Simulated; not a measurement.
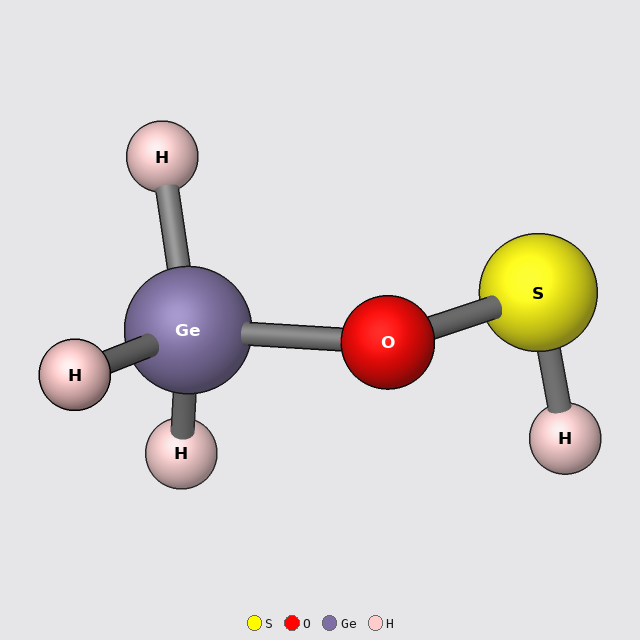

Every bond is drawn as one stick, whatever its order.

The geometry was computed by an optimisation with PBE0-D4/def2-TZVP. No frequency run is at hand to confirm it as a minimum.

What does the picture show?

The molecule is GeH₄OS. This geometry has C1 symmetry. Coordination: 1 S bent; 1 O bent; 1 Ge tetrahedral.

More results for the same structure follow; atom numbers are the same in all pictures, views and colours differ.

### Shape

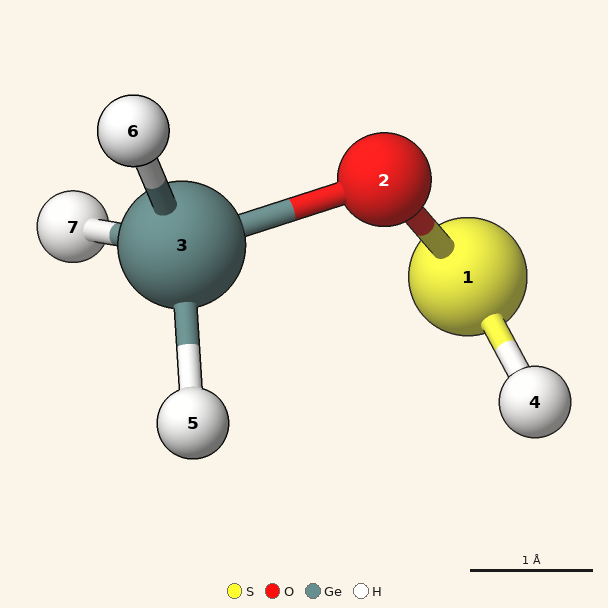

Atoms carry their numbers in the input. No frequency run is at hand to confirm it as a minimum.

Give the bond lengths.

```json
{"bond": "S1–O2", "length (Å)": "1.649"}
{"bond": "S1–H4", "length (Å)": "1.351"}
{"bond": "O2–Ge3", "length (Å)": "1.807"}
{"bond": "Ge3–H5", "length (Å)": "1.537"}
{"bond": "Ge3–H6", "length (Å)": "1.534"}
{"bond": "Ge3–H7", "length (Å)": "1.534"}
```

### Electronic properties

No frequency run is at hand to confirm it as a minimum. Level of theory: RKS PBE0-D4/def2-TZVPP.

Question: Give the HOMO energy (Kohn–Sham orbital) at this level.

Answer: −6.67 eV.

Question: Give the dispersion correction at this level.

Answer: −10.8 kJ/mol.

Question: Estimate the LUMO energy (Kohn–Sham orbital).

Answer: −0.89 eV.

### Dipole moment

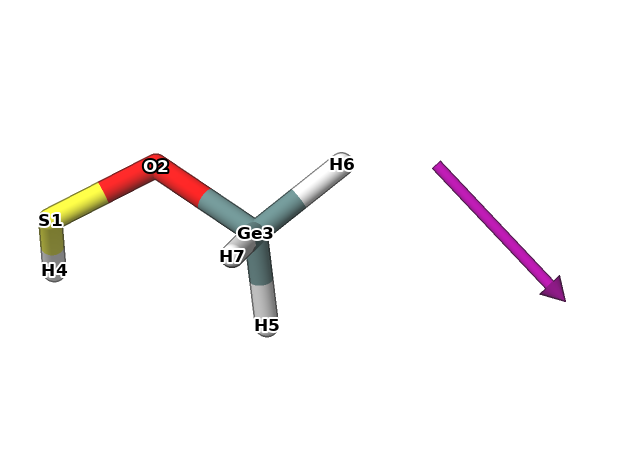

The arrow beside the molecule shows the direction of the dipole moment, from the negative to the positive end (its length means nothing). No frequency run is at hand to confirm it as a minimum. Method: RKS PBE0-D4/def2-TZVP.

Question: Estimate the dipole moment.

Answer: 1.86 D; it points from the side of S1 to the side of H5 (the outermost atoms at the two ends).

### Charges

The questions are on Mulliken charges. No frequency run is at hand to confirm it as a minimum. Level of theory: RKS PBE0-D4/def2-TZVP.

Give the Mulliken charges atom by atom.

```csv
atom,value (e)
S1,−0.06
O2,−0.41
Ge3,0.29
H4,0.15
H5,0.00
H6,0.01
H7,0.01
```

Mulliken values depend strongly on the basis set and can even reverse the polarity of a bond.

Wall time of the runs with 7 atoms in the input: PBE0-D4/def2-TZVPP, 3.2 s; PBE0-D4/def2-TZVP, 19 s. They ran on 2 threads of Arm Neoverse V2. Launch command: `dft run in.yaml --threads 2 --pin off --events-out ev --progress --plain --max-ram 4352MiB`. This isn't a like-for-like benchmark. The hosts were shared with other jobs. The program was a development build.
